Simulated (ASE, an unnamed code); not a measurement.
# How settings change the result for SiC(110)/SiO2(011) interface (118 atoms), part 3 of 3

Aim: see how far forces and energy of SiC(110)/SiO2(011) interface (118 atoms) move when the settings change, and what each change costs. A setting counts as converged where the r.m.s. difference of forces stays under 1 % of the r.m.s. force.

unnamed code; Kohn-Sham DFT, PBE, PAW (set soft_2), plane waves.

The cell: 50 Si, 32 C and 36 O. The host structure and its lattice constant were typed by rule, without a check against the phase diagram.

So far. Step 6 (Functional BLYP): Forces differ from the reference by 101 meV/Å r.m.s., 7.8 % of their size. Step 7 (Other settings): Forces differ from the reference by 217 meV/Å r.m.s., 17 % of their size. Model and k-mesh changed together, so the shift can't be put down to either. The model changes along with numerical settings, so these numbers mix the two.

### Step 10. Structure statistics

These statistics describe the geometry on which the runs were made.

Normalised to the volume that the atoms fill. g(r), total and by pair (bins of 0.2 Å):

| r (Å) | total | Si-Si | Si-O | Si-C | O-O | O-C | C-C |
| --- | --- | --- | --- | --- | --- | --- | --- |
| 1.50 | 0.82 | 0.00 | 3.04 | 0.00 | 0.00 | 0.21 | 0.00 |
| 1.70 | 1.49 | 0.00 | 4.95 | 0.78 | 0.00 | 0.16 | 0.00 |
| 1.90 | 2.46 | 0.00 | 0.18 | 10.47 | 0.00 | 0.00 | 0.00 |
| 2.10 | 0.07 | 0.00 | 0.14 | 0.17 | 0.00 | 0.00 | 0.00 |
| 2.30 | 0.02 | 0.09 | 0.00 | 0.00 | 0.00 | 0.00 | 0.00 |
| 2.50 | 0.31 | 0.07 | 0.15 | 0.06 | 2.10 | 0.31 | 0.00 |
| 2.70 | 0.97 | 0.13 | 0.13 | 0.05 | 9.25 | 0.27 | 0.00 |
| 2.90 | 0.62 | 1.63 | 0.04 | 0.13 | 0.00 | 0.12 | 3.73 |
| 3.10 | 2.36 | 7.05 | 0.22 | 0.11 | 0.00 | 0.20 | 13.33 |
| 3.30 | 0.31 | 0.16 | 0.14 | 0.07 | 1.63 | 0.41 | 0.11 |
| 3.50 | 2.24 | 0.11 | 1.71 | 5.92 | 3.94 | 0.28 | 0.00 |
| 3.70 | 0.72 | 0.03 | 0.77 | 1.88 | 0.46 | 0.22 | 0.00 |
| 3.90 | 0.34 | 0.27 | 0.94 | 0.05 | 0.00 | 0.26 | 0.00 |
| 4.10 | 0.81 | 0.31 | 1.85 | 0.09 | 1.75 | 0.35 | 0.44 |
| 4.30 | 1.02 | 2.08 | 0.94 | 0.21 | 0.39 | 0.42 | 3.40 |
| 4.50 | 0.60 | 0.52 | 0.86 | 0.59 | 1.02 | 0.29 | 0.00 |
| 4.70 | 1.12 | 0.14 | 0.57 | 3.32 | 1.29 | 0.38 | 0.00 |
| 4.90 | 0.76 | 0.98 | 0.46 | 0.31 | 3.65 | 0.35 | 0.00 |
| 5.10 | 0.88 | 1.46 | 0.57 | 0.12 | 1.83 | 0.40 | 2.81 |
| 5.30 | 1.16 | 2.50 | 0.34 | 0.12 | 1.10 | 0.49 | 5.57 |
| 5.50 | 1.09 | 0.64 | 0.29 | 2.63 | 2.24 | 0.31 | 0.59 |
| 5.70 | 0.54 | 0.36 | 0.75 | 0.94 | 0.06 | 0.39 | 0.00 |
| 5.90 | 0.65 | 0.42 | 1.24 | 0.22 | 1.01 | 0.43 | 0.56 |
| 6.10 | 0.81 | 1.19 | 0.68 | 0.15 | 1.17 | 0.66 | 2.34 |
| 6.30 | 1.03 | 0.22 | 0.80 | 3.02 | 0.11 | 0.50 | 0.00 |
| 6.50 | 0.58 | 0.35 | 0.98 | 0.48 | 0.53 | 0.61 | 0.00 |
| 6.70 | 0.94 | 1.52 | 0.87 | 0.19 | 0.98 | 0.51 | 3.04 |
| 6.90 | 0.74 | 0.84 | 0.48 | 1.05 | 0.90 | 0.47 | 0.82 |

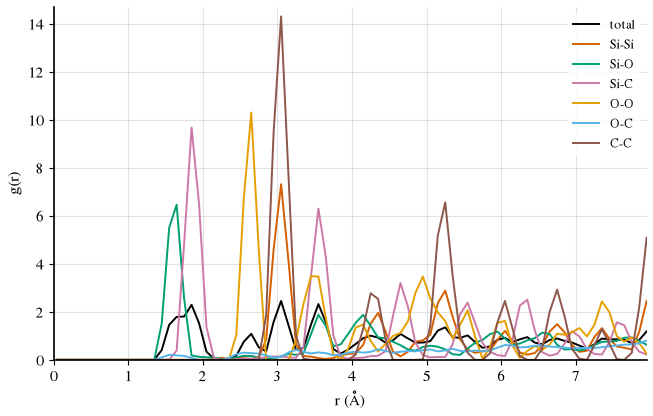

Pair distribution functions, lightly smoothed.

Bonds by pair of elements; cutoffs follow the first minimum of g(r), held within bounds set by covalent radii, and pairs that aren't listed don't count as bonded:

| pair A-B | cutoff (Å) | bonds | mean length (Å) | spread (Å) | shortest (Å) | B about A | A about B |
| --- | --- | --- | --- | --- | --- | --- | --- |
| Si-Si | 2.51 | 1 | 2.30 | 0 | 2.30 | 0.04 | 0.04 |
| Si-O | 1.98 | 68 | 1.62 | 0.048 | 1.55 | 1.36 | 1.89 |
| Si-C | 2.28 | 113 | 1.86 | 0.048 | 1.77 | 2.26 | 3.53 |
| O-C | 1.73 | 2 | 1.62 | 0.098 | 1.52 | 0.056 | 0.062 |

How many atoms have how many bonded neighbours:

| element | mean | 1 | 2 | 3 | 4 |
| --- | --- | --- | --- | --- | --- |
| C | 3.59 | 0 | 0 | 13 | 19 |
| O | 1.94 | 3 | 32 | 1 | 0 |
| Si | 3.66 | 0 | 0 | 17 | 33 |

With the cutoffs above, 59 % of C atoms have 4, 89 % of O atoms have 2 and 66 % of Si atoms have 4 bonded neighbours.

Local excerpt of 11 atoms (numbers count through the whole input) about O95, which has 1 bonded neighbour where the commonest count for O is 2; x, y, z are measured from there.

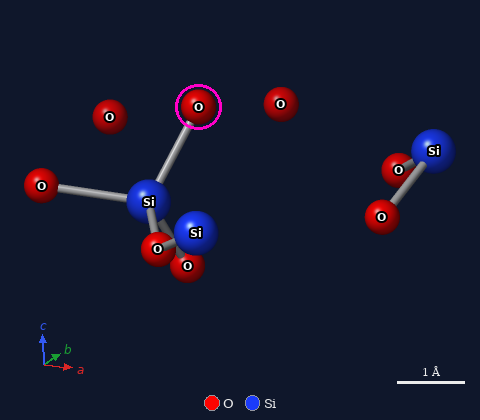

The atoms of the table, within 3.6 Å (arrows a, b, c point along x, y, z); some may hide others; the central atom is ringed.

| atom | x | y | z | distance (Å) | bonds | Löwdin charge (e) | Fx | Fy | Fz (eV/Å) |
| --- | --- | --- | --- | --- | --- | --- | --- | --- | --- |
| O95 | 0.00 | 0.00 | 0.00 | 0.00 | 1 | -0.77 | 0.12 | -0.34 | -0.50 |
| Si110 | -0.49 | -0.78 | -1.32 | 1.61 | 4 | 1.73 | 0.01 | 0.64 | 5.03 |
| O99 | -0.34 | 0.11 | -2.60 | 2.62 | 2 | -0.79 | -0.08 | 1.40 | -3.07 |
| O118 | -2.04 | -1.28 | -1.10 | 2.65 | 2 | -0.78 | 0.57 | -0.06 | 0.18 |
| O114 | 0.37 | -2.14 | -1.55 | 2.67 | 2 | -0.76 | 1.77 | -2.38 | 0.11 |
| O98 | 3.03 | 0.07 | -1.40 | 3.33 | 2 | -0.74 | -0.98 | 1.85 | 0.97 |
| Si111 | 1.52 | -3.09 | -0.85 | 3.55 | 3 | 1.65 | -1.85 | 2.57 | -1.36 |
| O100 | -0.38 | 3.38 | -1.06 | 3.56 | 2 | -0.78 | -2.42 | -0.63 | -0.68 |
| O97 | -2.63 | 2.11 | -1.14 | 3.56 | 2 | -0.74 | -1.98 | -1.40 | 1.12 |
| O96 | 2.05 | 2.50 | -1.53 | 3.58 | 2 | -0.75 | 0.16 | -1.08 | -0.74 |
| Si93 | 3.13 | 1.60 | -0.82 | 3.61 | 3 | 1.62 | 1.17 | -0.57 | -1.48 |

The column of bonds counts only the pairs Si-Si within 2.51 Å, Si-O within 1.98 Å, Si-C within 2.28 Å, O-C within 1.73 Å; other neighbours, such as metal atoms beside each other in a compound, aren't counted, and periodic images can show an atom twice.

### Step 11. Results

* free energy per atom: -510.5422 eV/atom
* r.m.s. force component: 1.287 eV/Å
* wall time of the 6 DFT runs: 5.7 min

What this shows: No finished run tests a higher cutoff or a denser k-mesh on its own, so convergence there is open, and in a cell without a clear gap sampling can be the largest error. Of the numerical variants, cutoff 200 eV (21 %) lies over 1 %. Among the changes of functional, dispersion, potentials or spin set against this reference that can be judged, functional BLYP moves the forces most, by 101 meV/Å r.m.s. (7.8 %). Left aside here: basis.xc_grid = 4, hamiltonian.xc = "r2scan" and kpoints.mp_grid.grid = [1, 1, 1] (217 meV/Å).

Counting bands leaves a spacing of only 0.037 eV (on the run's k-points), which the smearing bridges: 2 levels are partly filled by over 2 %, so a gap, if any, is small at this level. With the cutoffs above, 59 % of C atoms have 4, 89 % of O atoms have 2 and 66 % of Si atoms have 4 bonded neighbours.

Caveats: The geometry was built by rule, was displaced at random and isn't relaxed at this level: its force components are 1.3 eV/Å r.m.s. The slab bears a dipole and has periodic images along its normal, so a spurious field crosses the vacuum.

Measured cost of this study's runs, whether or not they are used above (Si25C16O18, 118 atoms), on shared hosts:

| program | run | level | k-mesh | cutoff | hardware | wall time |
| --- | --- | --- | --- | --- | --- | --- |
| ASE | building the cell | – | – | – | 1 thread of Intel Xeon at 2.80GHz (Skylake/Cascade Lake) | 1.4 s |
| unnamed code | SCF and DOS | PBE | 2×1×1 | 420 eV | 8 threads of Arm Neoverse V2 | 60 s |
| unnamed code | SCF and DOS | revPBE | 2×1×1 | 420 eV | 8 threads of Arm Neoverse V2 | 58 s |
| unnamed code | SCF and DOS | PBE+D3(BJ) | 2×1×1 | 420 eV | 8 threads of Arm Neoverse V2 | 57 s |
| unnamed code | SCF and DOS (altered settings) | PBE | 2×1×1 | 200 eV | 8 threads of Arm Neoverse V2 | 33 s |
| unnamed code | SCF and DOS | BLYP | 2×1×1 | 420 eV | 8 threads of Arm Neoverse V2 | 58 s |
| unnamed code | SCF and DOS (altered settings) | r2SCAN | 1×1×1 | 500 eV | 8 threads of Arm Neoverse V2 | 76 s |

[Hosts, paths, dates, database ids (printed as entryN), source tags and the programs' standing remarks are cut or masked in the printed files.]
